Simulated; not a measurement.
# BH4OSi with multiplicity 2: molecular dynamics, part 2 of 2

Purpose: to follow the molecule's vibrations and see whether its bonds hold. The start is relaxed first. Runs: 150 steps of 0.5 fs under a Langevin thermostat at 700 K; 150 steps of 0.5 fs under a Langevin thermostat at 1500 K. SMILES of the start: B[SiH2][O].

UKS PBE-D4/def2-SVP.

### Step 6. Frames from the trajectory

Positions (Å) and forces (eV/Å):

```xyz
7
time_fs=9.5 T=261 dE=0.2206
B    -0.910    0.200   -0.696   -0.826    0.626    0.016
Si    0.719   -0.211    0.505    0.442    1.956    0.456
O     0.613   -1.799    0.633   -0.021   -1.183    0.076
H    -1.808   -0.633   -0.981    0.797    0.655    0.131
H    -1.030    1.463   -0.852    0.149   -1.155   -0.072
H     0.291    0.726    1.680   -0.268   -0.506   -0.240
H     2.045    0.495    0.179   -0.273   -0.394   -0.367
7
time_fs=19.0 T=315 dE=0.1531
B    -0.871    0.211   -0.742    0.485   -0.122    0.589
Si    0.726   -0.187    0.531   -0.065   -1.514   -0.381
O     0.603   -1.845    0.598    0.233    0.771   -0.086
H    -1.748   -0.593   -0.954    0.077    0.008   -0.079
H    -0.938    1.396   -0.916   -0.119    0.376   -0.344
H    -0.075    0.499    1.589   -0.199    0.416    0.439
H     2.131    0.396    0.423   -0.412    0.064   -0.139
7
time_fs=28.0 T=224 dE=0.2384
B    -0.812    0.247   -0.765    0.550   -1.444    0.915
Si    0.734   -0.187    0.541   -1.993   -1.766    0.303
O     0.607   -1.855    0.575    0.507    1.039   -0.111
H    -1.650   -0.612   -0.898   -0.025   -0.010   -0.026
H    -0.917    1.334   -1.128   -0.129    1.612   -0.618
H    -0.307    0.355    1.625    0.659    0.161   -0.499
H     2.059    0.447    0.510    0.430    0.409    0.036
7
time_fs=37.5 T=303 dE=0.2242
B    -0.740    0.285   -0.763   -0.767    0.608   -0.808
Si    0.695   -0.233    0.560    1.218    1.548   -0.324
O     0.618   -1.813    0.539    0.400   -1.419   -0.004
H    -1.580   -0.618   -0.802    0.209    0.509   -0.051
H    -0.853    1.410   -1.371    0.260   -1.096    0.762
H    -0.304    0.390    1.472   -0.677    0.545    0.467
H     1.992    0.648    0.608   -0.643   -0.695   -0.043
7
time_fs=47.0 T=376 dE=0.1894
B    -0.702    0.351   -0.803   -0.189    0.772    0.118
Si    0.662   -0.249    0.568   -1.102    1.264    0.067
O     0.660   -1.825    0.512    0.202   -0.962    0.216
H    -1.560   -0.474   -0.706   -0.447   -0.151   -0.316
H    -0.710    1.432   -1.428    0.134   -0.667    0.477
H    -0.512    0.607    1.372    0.406   -0.525   -0.755
H     1.807    0.637    0.683    0.996    0.269    0.192
7
time_fs=56.0 T=542 dE=0.0436
B    -0.695    0.389   -0.805    0.085   -0.658    1.213
Si    0.639   -0.219    0.568    1.924   -3.027   -1.454
O     0.716   -1.891    0.484   -0.258    2.604    0.618
H    -1.669   -0.291   -0.819   -0.344   -0.372   -0.211
H    -0.546    1.425   -1.324    0.224    1.080   -0.378
H    -0.629    0.574    0.857   -0.942    0.618    0.045
H     1.913    0.609    0.810   -0.689   -0.246    0.167
7
time_fs=65.5 T=885 dE=-0.3908
B    -0.707    0.433   -0.751   -1.234    0.034   -0.390
Si    0.668   -0.263    0.518    0.114   -1.191   -1.040
O     0.742   -1.863    0.473   -0.021    1.021    0.477
H    -1.750   -0.225   -1.084    1.342    0.463   -0.046
H    -0.283    1.490   -1.198    0.179   -0.284   -0.494
H    -1.038    0.795    0.383    0.032   -0.035    1.407
H     1.770    0.570    1.152   -0.411   -0.008    0.085
7
time_fs=75.0 T=916 dE=-0.4283
B    -0.756    0.531   -0.651   -0.118    0.503   -1.238
Si    0.705   -0.295    0.448   -0.684    3.453    0.251
O     0.767   -1.794    0.507    0.408   -3.821    0.043
H    -1.398   -0.170   -1.487    0.348    0.437    0.978
H     0.108    1.247   -1.355   -0.676   -0.471    1.093
H    -1.287    0.917    0.473    0.556   -0.292   -0.955
H     1.372    0.516    1.530    0.165    0.191   -0.172
```

Reading of run 1. Against a set 700 K the second half averages 655 K, going from 303 to 916 K over that half. Bonds change: the first event comes at 64.0 fs (B1–H6 forms).

### Step 7. Run 2

150 steps of 0.5 fs under a Langevin thermostat at 1500 K, from the relaxed start. H is given a mass of 2.014 u.

Contents of input.yaml:

```yaml
crystal:
  periodic: [false, false, false]
  atoms:
    - { symbol: B, position_ang: [-0.955562, 0.20943, -0.644159] }
    - { symbol: Si, position_ang: [0.719493, -0.183999, 0.491011] }
    - { symbol: O, position_ang: [0.625592, -1.807112, 0.688123] }
    - { symbol: H, position_ang: [-1.728019, -0.639492, -1.023101] }
    - { symbol: H, position_ang: [-1.087401, 1.393169, -0.899176] }
    - { symbol: H, position_ang: [0.556983, 0.677108, 1.727344] }
    - { symbol: H, position_ang: [1.868912, 0.350917, -0.340043] }
magnetization:
  spin_polarized: true
  initial_magnetization: 1
basis:
  gaussian: { orbitals: def2-SVP }
hamiltonian:
  xc: pbe
  dispersion: d4
md:
  timestep: 0.5
  n_steps: 150
  ensemble: nvt_langevin
  temperature: 1500.0
  initial_velocities: maxwell_boltzmann
  seed: 974912
  friction: 0.05
  masses: [{ species: H, mass: 2.014 }]
```

On the command line:

```sh
dft run input.yaml --threads 1 --pin off --max-ram 2048MiB --backend cpu --events-out ev --progress --plain --runs-dir out
```

Log, cut to the lines that bear on the results:

```text
Warning: RAYON_NUM_THREADS=1 ignored (pool sized by the plan → 1); use --threads N
[...]
Functional definition: PBE
[...]
725 factors; their error is unknown
[...]
mean field -10651.10539269 eV, -391.4209036027 hartree, gradient 4.4e-5 eV, S^2 0.754029; 1 other end points of the search recorded, 0 dependent functions left out
[...]
reference -10651.10542462 eV, -391.4209047763 hartree; 16, 15 occupied and 50, 51 virtual orbitals, 725 factors
md step     0: t =     0.00 fs  T =  1285.7 K  F+E_penalty+E_count = -10651.20696414 eV  E_kin = 1.163340 eV  (51 SCF iters)
[...]
md step    18: t =     9.00 fs  T =  1639.8 K  F+E_penalty+E_count = -10650.70093293 eV  E_kin = 1.483754 eV  (35 SCF iters, 3 dispersion substeps)
[...]
md step    36: t =    18.00 fs  T =   990.0 K  F+E_penalty+E_count = -10650.35290299 eV  E_kin = 0.895765 eV  (38 SCF iters, 3 dispersion substeps)
[...]
md step    54: t =    27.00 fs  T =  1086.3 K  F+E_penalty+E_count = -10650.51229941 eV  E_kin = 0.982944 eV  (38 SCF iters, 3 dispersion substeps)
[...]
md step    72: t =    36.00 fs  T =  1050.5 K  F+E_penalty+E_count = -10650.75978637 eV  E_kin = 0.950524 eV  (39 SCF iters, 3 dispersion substeps)
md step    73: t =    36.50 fs  T =  1300.3 K  F+E_penalty+E_count = -10650.75314525 eV  E_kin = 1.176527 eV  (38 SCF iters, 3 dispersion substeps)
md step    74: t =    37.00 fs  T =  1355.2 K  F+E_penalty+E_count = -10650.74926169 eV  E_kin = 1.226222 eV  (40 SCF iters, 3 dispersion substeps)
```

### Step 8. The output, continued: dynamics from the start

The log, continued, cut to the lines that bear on the results:

```text
md step    75: t =    37.50 fs  T =  1336.1 K  F+E_penalty+E_count = -10650.74448367 eV  E_kin = 1.208885 eV  (38 SCF iters, 3 dispersion substeps)
[...]
md step    94: t =    47.00 fs  T =  1143.9 K  F+E_penalty+E_count = -10650.20155261 eV  E_kin = 1.035050 eV  (40 SCF iters, 3 dispersion substeps)
[...]
md step   113: t =    56.50 fs  T =  1256.4 K  F+E_penalty+E_count = -10649.99388013 eV  E_kin = 1.136833 eV  (36 SCF iters, 3 dispersion substeps)
[...]
md step   132: t =    66.00 fs  T =  1627.3 K  F+E_penalty+E_count = -10649.67547521 eV  E_kin = 1.472383 eV  (34 SCF iters, 3 dispersion substeps)
[...]
md step   149: t =    74.50 fs  T =  1552.9 K  F+E_penalty+E_count = -10649.90860071 eV  E_kin = 1.405095 eV  (35 SCF iters, 3 dispersion substeps)
[...]
md step   150: t =    75.00 fs  T =  1573.7 K  F+E_penalty+E_count = -10649.81134364 eV  E_kin = 1.423915 eV  (107 SCF iters, 3 dispersion substeps)
Total energy: -10649.81137659 eV, -391.3733493882 hartree
Atom 0 at    -1.848562     0.266517    -0.322294 Å, force     2.734249     1.917756     1.695509 eV/Å
Atom 1 at     0.485429     0.143615     0.428288 Å, force    -2.808344    -1.786192     1.857291 eV/Å
Atom 2 at     0.828534    -1.416921     0.131447 Å, force    -0.431250     1.133966     0.263884 eV/Å
Atom 3 at    -2.211738    -0.343377    -1.221875 Å, force    -0.887246    -1.005453    -0.956532 eV/Å
Atom 4 at    -1.944826     1.191747     0.495869 Å, force    -0.905159    -0.659209    -0.687336 eV/Å
Atom 5 at    -0.288868     0.780762     1.869168 Å, force     1.089288    -1.080146    -1.360353 eV/Å
Atom 6 at     1.406164     1.168820     0.130906 Å, force     1.208462     1.479277    -0.812463 eV/Å
Dipole moment:    -0.483278     0.517936    -0.148232 e Å
```

It took 6.1 min on 1 thread of Arm Neoverse V2, shared host; peak memory 0.14 GiB.

### Step 9. What the atoms did

The trajectory, every 6 steps (energies from step 0):

```
time (fs)  T (K)  potential energy change (meV/atom)
      0.0   1286                                 0.0
      3.0   1160                                11.4
      6.0   1096                                36.6
      9.0   1640                                72.3
     12.0    986                               111.8
     15.0   1302                               112.5
     18.0    990                               122.0
     21.0   1532                                75.5
     24.0   1565                                77.5
     27.0   1086                                99.2
     30.0   1373                                92.7
     33.0   1612                                73.3
     36.0   1051                                63.9
     39.0   1256                                72.7
     42.0    982                               112.9
     45.0   1292                               124.7
     48.0   1319                               154.0
     51.0   1751                               134.7
     54.0   1782                               125.2
     57.0   1274                               169.3
     60.0   2028                               108.3
     63.0   2086                               133.4
     66.0   1627                               218.8
     69.0   1733                               230.2
     72.0   1764                               159.4
     75.0   1574                               199.4
```

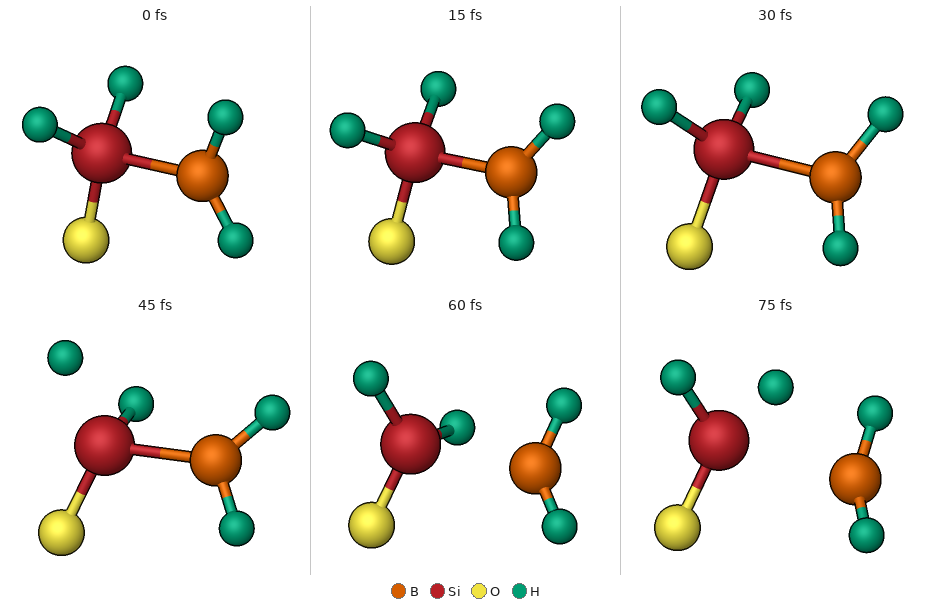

Six frames of the run, seen from a free direction. Sticks join atoms within a bonding distance in each frame.

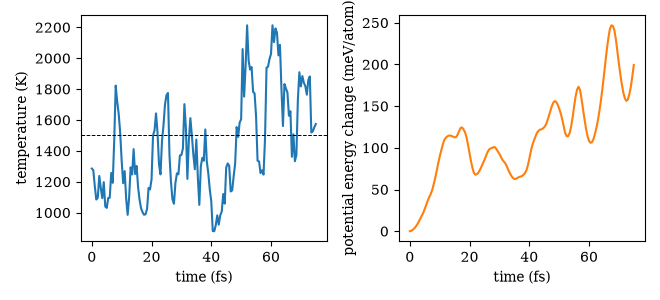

Traces against time; each panel has its own scale. The dashed line is the set temperature.

### Step 10. Snapshots as a file

Positions (Å) and forces (eV/Å):

```xyz
7
time_fs=9.5 T=1517 dE=0.5695
B    -0.959    0.185   -0.522   -2.497    1.478   -1.968
Si    0.636   -0.172    0.462    1.943    0.789    2.208
O     0.600   -1.799    0.531   -0.026   -0.673    0.044
H    -1.433   -0.853   -1.033   -0.115    0.919    0.194
H    -1.429    1.449   -0.740    0.767   -2.197    0.437
H     0.435    0.516    1.927    0.333   -0.395   -1.273
H     1.840    0.377   -0.344   -0.405    0.080    0.356
7
time_fs=19.0 T=1160 dE=0.7871
B    -1.072    0.198   -0.450    0.736   -1.585   -0.655
Si    0.596   -0.116    0.425    0.735   -0.992    2.898
O     0.656   -1.782    0.403   -0.302   -0.131    0.197
H    -1.364   -0.737   -1.065   -0.856   -0.937   -0.857
H    -1.620    1.152   -0.372   -1.754    2.807    0.197
H     0.378    0.472    1.934    0.494   -0.266   -1.316
H     1.794    0.202   -0.320    0.947    1.104   -0.465
7
time_fs=28.0 T=1193 dE=0.7057
B    -1.268    0.197   -0.490    0.010    1.770    1.363
Si    0.581   -0.050    0.442    1.117   -2.072   -1.008
O     0.738   -1.811    0.312   -0.427    2.623    0.409
H    -1.590   -0.767   -1.121   -0.628    0.086   -0.399
H    -1.888    1.340   -0.071    0.823   -2.044   -1.057
H     0.293    0.553    1.815    0.375   -0.159   -0.135
H     1.864    0.574   -0.345   -1.270   -0.205    0.827
7
time_fs=37.5 T=1336 dE=0.4625
B    -1.368    0.312   -0.377    1.282   -1.555   -0.547
Si    0.522   -0.059    0.406   -0.069   -1.324    0.525
O     0.818   -1.771    0.314   -0.336    2.542    0.036
H    -1.702   -0.603   -1.097   -0.450    0.160   -0.005
H    -1.956    1.284   -0.116   -0.545    0.983    0.258
H     0.240    0.542    1.772   -0.168   -0.525    0.391
H     1.517    1.012    0.041    0.286   -0.279   -0.658
7
time_fs=47.0 T=1144 dE=1.0054
B    -1.327    0.358   -0.319   -3.093    0.130   -0.758
Si    0.485   -0.064    0.379    1.172    1.358    0.381
O     0.849   -1.688    0.325    0.143    1.192   -0.326
H    -1.985   -0.499   -1.024    0.934    0.719    0.648
H    -2.136    1.358    0.009    1.693   -1.070   -0.299
H    -0.009    0.257    1.782   -0.038   -0.125    0.248
H     1.416    1.435    0.069   -0.811   -2.204    0.105
7
time_fs=56.0 T=1331 dE=1.1884
B    -1.471    0.331   -0.380    0.479    0.464    0.881
Si    0.505   -0.032    0.332   -5.686   -2.528    2.907
O     0.826   -1.549    0.257    1.133   -2.467   -0.717
H    -2.157   -0.347   -1.079   -0.037   -0.462   -0.295
H    -1.925    1.322    0.170    0.089    0.073   -0.226
H    -0.244   -0.032    1.920    0.637    0.472   -1.508
H     1.215    1.020    0.075    3.385    4.448   -1.043
7
time_fs=65.5 T=1778 dE=1.4266
B    -1.737    0.302   -0.357    1.441   -0.458   -0.792
Si    0.491    0.050    0.392    1.442    0.657   -2.571
O     0.843   -1.484    0.181    0.263   -0.525   -0.630
H    -2.288   -0.433   -1.272    0.467    1.056    1.499
H    -1.754    1.212    0.474   -1.052   -0.253   -0.578
H    -0.190    0.128    1.603   -0.907    0.845    2.494
H     1.619    1.285   -0.046   -1.653   -1.322    0.578
7
time_fs=75.0 T=1574 dE=1.3956
B    -1.849    0.267   -0.322    2.734    1.918    1.696
Si    0.485    0.144    0.428   -2.808   -1.786    1.857
O     0.829   -1.417    0.131   -0.431    1.134    0.264
H    -2.212   -0.343   -1.222   -0.887   -1.006   -0.957
H    -1.945    1.192    0.496   -0.905   -0.659   -0.687
H    -0.289    0.781    1.869    1.089   -1.080   -1.360
H     1.406    1.169    0.131    1.208    1.479   -0.812
```

Reading of run 2. Against a set 1500 K the second half averages 1570 K with a spread of 363 K. The bonding pattern survives the run.

### Step 11. What came out

The summary covers parts 1 to 2.

| quantity | value |
| --- | --- |
| relaxation of the start | 7 moves, 0.376 eV lower |
| run 1: length | 150 steps of 0.5 fs |
| run 1: temperature, first and last step | 600 and 916 K |
| run 1: temperature, second half | mean 655 K, from 262 to 1116 K |
| run 1: potential energy, second half | -14 meV/atom from this run's first step |
| run 1: bonds formed or broken | 2 |
| run 1: pieces by a distance rule, start and end | BH4OSi → BH4OSi |
| run 2: length | 150 steps of 0.5 fs |
| run 2: temperature, first and last step | 1286 and 1574 K |
| run 2: temperature, second half | mean 1570 K, from 880 to 2213 K |
| run 2: potential energy, second half | +147 meV/atom from this run's first step |
| run 2: bonds formed or broken | 0 |

What this shows: Mean temperatures of the second halves: 655 K, 1570 K. Bonds changed in run 1. A run of 75 fs with 7 atoms shows the motion but fixes no equilibrium value. The nuclei move classically, without zero-point motion, which matters most for hydrogen.
